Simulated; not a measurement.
A series of calculations on C$_{2}$H$_{6}$OSi

## 1. Relaxation

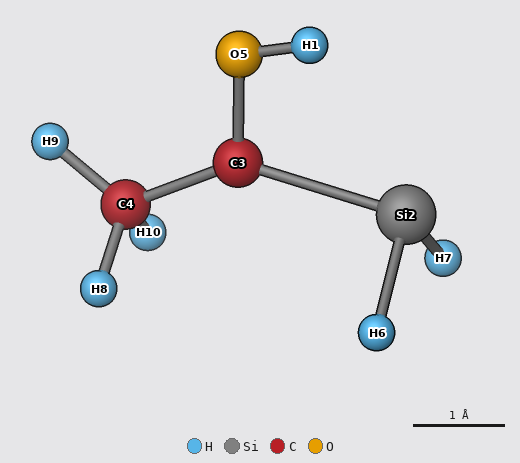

Starting structure of C2H6OSi (started from a transition state, displaced along its imaginary mode). The picture is a ball-and-stick view, seen at a tilt.

Computed with RKS PBE0-D4/def2-TZVP.

Input
```yaml
crystal:
  periodic: [false, false, false]
  atoms:
    - {symbol: H, position_ang: [-1.223734, 1.053309, -1.227940]}
    - {symbol: Si, position_ang: [0.749061, 1.679576, -0.490563]}
    - {symbol: C, position_ang: [-0.319501, 0.014391, -0.181056]}
    - {symbol: C, position_ang: [-0.284740, -1.280152, 0.527451]}
    - {symbol: O, position_ang: [-1.372165, 0.285516, -0.894631]}
    - {symbol: H, position_ang: [1.039954, 2.025047, 0.952606]}
    - {symbol: H, position_ang: [2.053685, 1.036499, -0.899163]}
    - {symbol: H, position_ang: [-0.115001, -1.073600, 1.592229]}
    - {symbol: H, position_ang: [-1.153328, -1.932470, 0.407590]}
    - {symbol: H, position_ang: [0.625870, -1.808215, 0.213476]}
basis:
  gaussian: {orbitals: def2-TZVP}
hamiltonian: {xc: pbe0, dispersion: d4}
relax: {f_tol: 0.005, max_steps: 200}
```

Predict the outcome.

After 23 accepted moves (26 points after the start) the energy has fallen by 174.6 kJ/mol. Largest force component: 10 eV/Å at the start, 0.0023 eV/Å at the end. The line search rejected the trial steps at points 3, 18, 20 of the run, counted from 0. The atom that moves furthest after the best rigid fit is H6 (1.71 Å). By element the largest moves are H 1.71 Å, O 0.71 Å, Si 0.70 Å, C 0.18 Å. Near-neighbour distances that change, for instance: H1–Si2 2.197 → 2.776 Å, Si2–C3 2.003 → 1.767 Å, H1–O5 0.850 → 0.963 Å, C3–O5 1.300 → 1.350 Å. Bond angles that change, for instance: Si2–C3–O5 100.0° → 125.6°, Si2–C3–C4 142.3° → 122.8°, C3–Si2–H6 98.3° → 113.0°. Among other motions, groups turn about C3–C4 by about 60°. The run took roughly 3 core-minutes on a shared host.

History of the run:

| step | E − E(0), kJ/mol | largest force component, eV/Å | note |
| --- | --- | --- | --- |
| 0 | 0.00 | 10.2600 |  |
| 1 | -79.63 | 1.1230 |  |
| 2 | -85.66 | 0.4515 |  |
| 3 | -85.45 | 0.5912 | rejected |
| 4 | -87.77 | 0.1743 |  |
| 5 | -87.82 | 0.2799 |  |
| 6 | -90.58 | 0.2848 |  |
| 7 | -95.93 | 0.7582 |  |
| 8 | -102.76 | 0.9012 |  |
| 9 | -113.94 | 0.9374 |  |
| 10 | -124.04 | 0.8462 |  |
| 11 | -134.58 | 0.5958 |  |
| 12 | -144.65 | 0.5478 |  |
| 13 | -152.57 | 0.4481 |  |
| 14 | -160.82 | 0.3932 |  |
| 15 | -166.59 | 0.2987 |  |
| 16 | -169.77 | 0.5206 |  |
| 17 | -171.97 | 0.5714 |  |
| 18 | -148.78 | 1.9120 | rejected |
| 19 | -173.88 | 0.2709 |  |
| 20 | -173.54 | 0.3955 | rejected |
| 21 | -174.50 | 0.0946 |  |
| 22 | -174.54 | 0.0668 |  |
| 23 | -174.58 | 0.0178 |  |
| 24 | -174.58 | 0.0166 |  |
| 25 | -174.59 | 0.0070 |  |
| 26 | -174.59 | 0.0023 |  |

The structure at the end:

```xyz
10

H    -1.6657    1.3861   -0.4581
Si    1.0902    1.0757   -0.5903
C    -0.2987    0.1144   -0.0701
C    -0.1781   -1.2960    0.3819
O    -1.5951    0.4507   -0.2399
H     0.7947    2.5320   -0.6611
H     2.3377    0.7147    0.1204
H    -0.6558   -1.4056    1.3617
H    -0.6939   -1.9715   -0.3084
H     0.8649   -1.6006    0.4639
```

The end point in the same view:

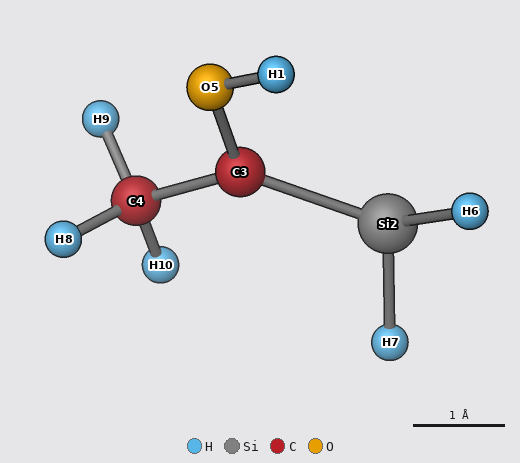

## 2. Relaxation

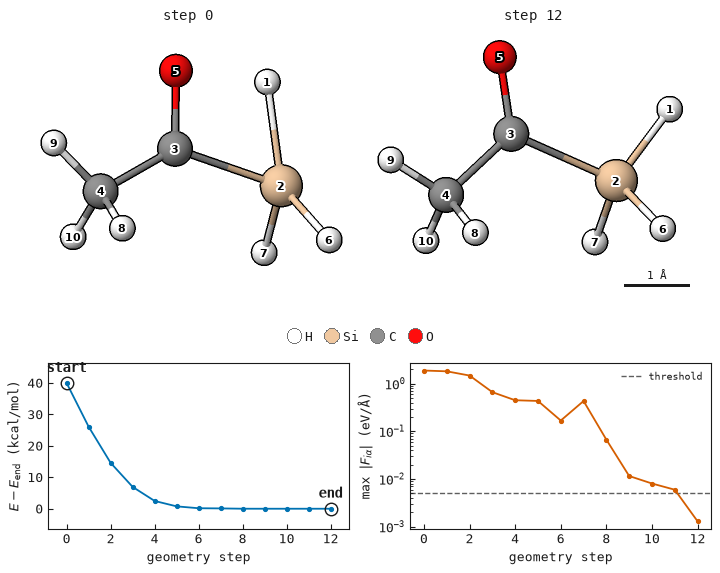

First and last geometry of a relaxation of C2H6OSi (started from a transition state, displaced along its imaginary mode), with the history of the run. Style: ball-and-stick. Shown at a tilt.

These are results of RKS PBE0-D4/def2-TZVP, not measurements. Set-up: force threshold 0.005 eV/Å; at most 200 steps.

> Read the history and describe the run.

It converged. The largest move after the best rigid fit is that of H1, 1.07 Å. Largest moves by element: H 1.07 Å, O 0.42 Å, C 0.27 Å, Si 0.19 Å. Some distances before and after: H1–Si2 1.632 → 1.480 Å, C3–C4 1.473 → 1.504 Å, Si2–H6 1.517 → 1.488 Å, Si2–C3 1.911 → 1.938 Å. Bond angles that change, for instance: H1–Si2–C3 66.0° → 108.9°, H1–Si2–H7 130.0° → 110.7°, H1–Si2–H6 129.0° → 110.7°. Over 12 geometry steps the energy falls by 40.0 kcal/mol. The largest force component goes from 1.9 to 0.0013 eV/Å.

## 3. Reaction

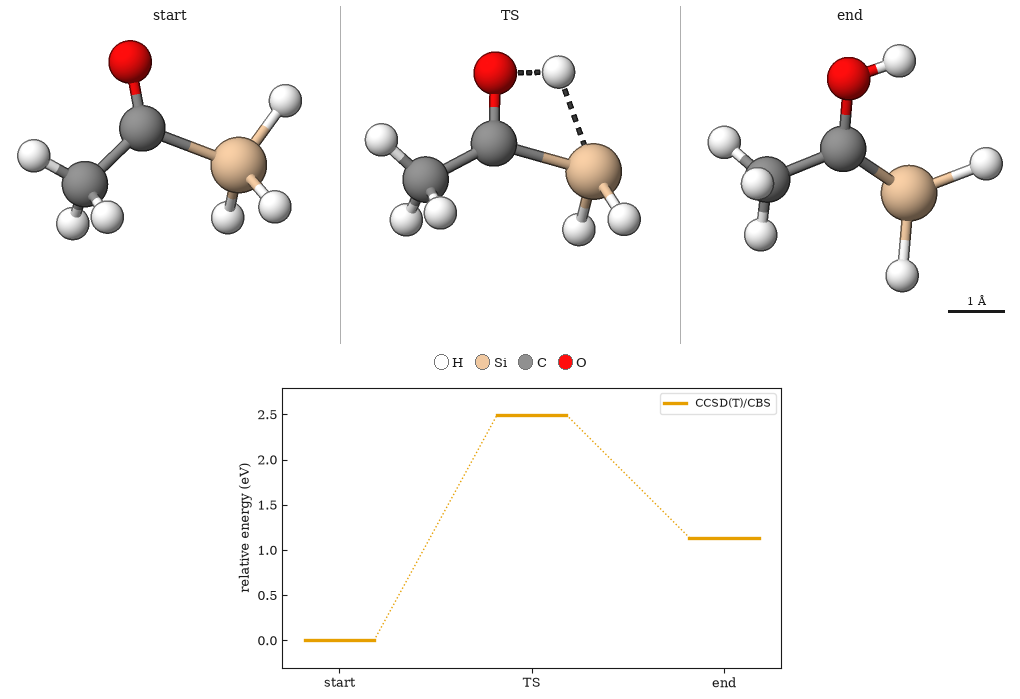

A reaction step of C$_{2}$H$_{6}$OSi, with its energy diagram. Style: ball-and-stick. Shown at a tilt. Dashed sticks mark bonds that form or break.

Stationary points at PBE0-D4/def2-TZVP, single-point energies with CCSD(T)/CBS (def2-TZVPP where no basis is named). The energies are electronic, without zero-point or thermal terms, and both ends are the relaxed geometries reached downhill from the saddle, with any fragments still in contact. CCSD(T)/CBS stands for a frozen-core estimate: MP2 correlation extrapolated from def2-TZVPP and def2-QZVPP, CCSD(T) minus MP2 from the smaller set.

### What happens, and what does it cost?

From the start over the saddle to the end, a bond forms: H–O (3.03 → 1.21 → 0.96 Å). A bond breaks: H–Si (1.48 → 1.89 → 2.78 Å). The saddle has one imaginary mode, 1277i cm⁻¹. The end the start keeps a soft imaginary mode of 27i cm⁻¹, so it isn't quite a minimum. With CCSD(T)/CBS the barrier is 2.50 eV from the start and 1.36 eV from the end, and the end lies 1.14 eV above the start.

## 4. Reaction

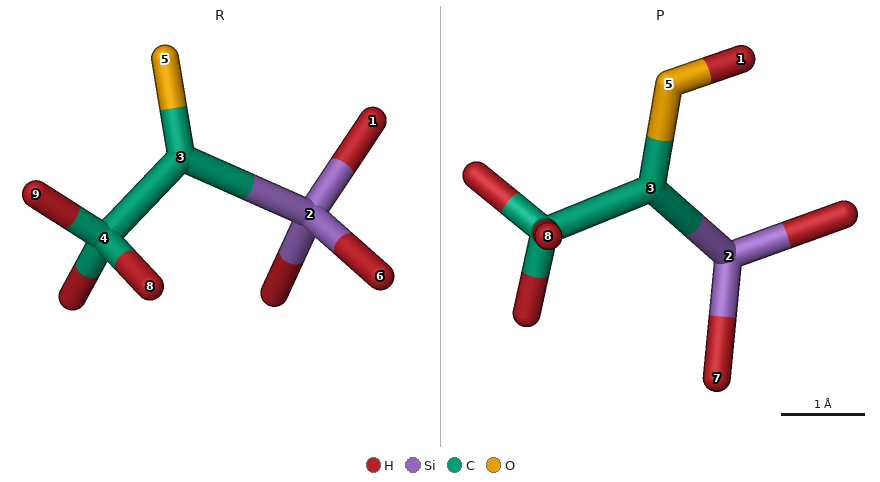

Reactant (R) and product (P) of one elementary step of C$_{2}$H$_{6}$OSi. The picture is a stick view, seen at a tilt.

Stationary points at PBE0-D4/def2-TZVP, single-point energies with wB97M-V, PBE-D4, CCSD(T), B3LYP-D4, RPA@PBE, BHLYP-D4 (def2-TZVPP where no basis is named). The energies are electronic, without zero-point or thermal terms, and both ends are the relaxed geometries reached downhill from the saddle, with any fragments still in contact.

R:
```xyz
10

H    -0.1675    2.3358   -1.3487
Si    0.4871    1.3521   -0.4568
C    -0.6734   -0.1879   -0.2620
C    -0.2081   -1.3328    0.5951
O    -1.7421   -0.2029   -0.8254
H     0.7408    1.9448    0.8845
H     1.7923    0.9151   -1.0224
H    -0.0077   -0.9767    1.6107
H    -0.9590   -2.1233    0.6173
H     0.7377   -1.7244    0.2076
```

P:
```xyz
10

H    -1.6591    1.3988   -0.4428
Si    1.0922    1.0644   -0.6070
C    -0.2985    0.1167   -0.0669
C    -0.1846   -1.2931    0.3885
O    -1.5939    0.4635   -0.2223
H     0.8083    2.5229   -0.6792
H     2.3450    0.6950    0.0899
H    -0.6514   -1.3954    1.3742
H    -0.7144   -1.9665   -0.2934
H     0.8567   -1.6065    0.4589
```

### Predict the saddle point between them and the barrier.

From R over the saddle to P, a bond forms: H1–O5 (3.03 → 1.21 → 0.96 Å). A bond breaks: H1–Si2 (1.48 → 1.89 → 2.78 Å). The saddle has one imaginary mode, 1277i cm⁻¹. The end R keeps a soft imaginary mode of 27i cm⁻¹, so it isn't quite a minimum. With wB97M-V the barrier is 233.6 kJ/mol from R and 113.8 kJ/mol from P, and P lies 119.8 kJ/mol above R.

```tsv
level	barrier from R (kJ/mol)	barrier from P (kJ/mol)	P less R (kJ/mol)
wB97M-V	233.6	113.8	119.8
PBE-D4	204.2	109.5	94.7
CCSD(T)	240.1	128.1	112.0
B3LYP-D4	234.4	121.3	113.2
RPA@PBE	235.6	122.2	113.4
BHLYP-D4	256.2	128.4	127.8
```

At 1 of the 3 structures the mean-field solution behind CCSD(T) isn't stable (a lower one of broken symmetry exists), so those energies are less reliable.

Saddle geometry:

```xyz
10

H    -1.0246    1.2775   -1.2371
Si    0.6794    1.5879   -0.4805
C    -0.3746   -0.0340   -0.1858
C    -0.2724   -1.3067    0.5478
O    -1.4111    0.1923   -0.8655
H     1.0060    2.0627    0.9129
H     2.0218    1.0741   -0.9359
H    -0.1122   -1.0838    1.6073
H    -1.1464   -1.9463    0.4187
H     0.6342   -1.8238    0.2183
```

The saddle point in the same view, with dashed sticks for the bonds that form or break:

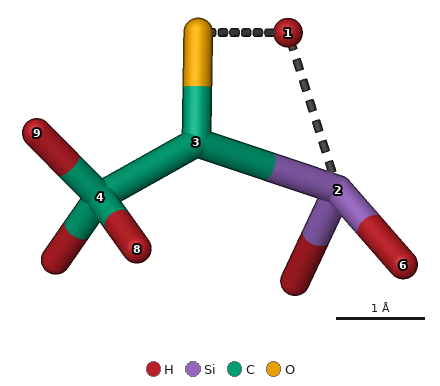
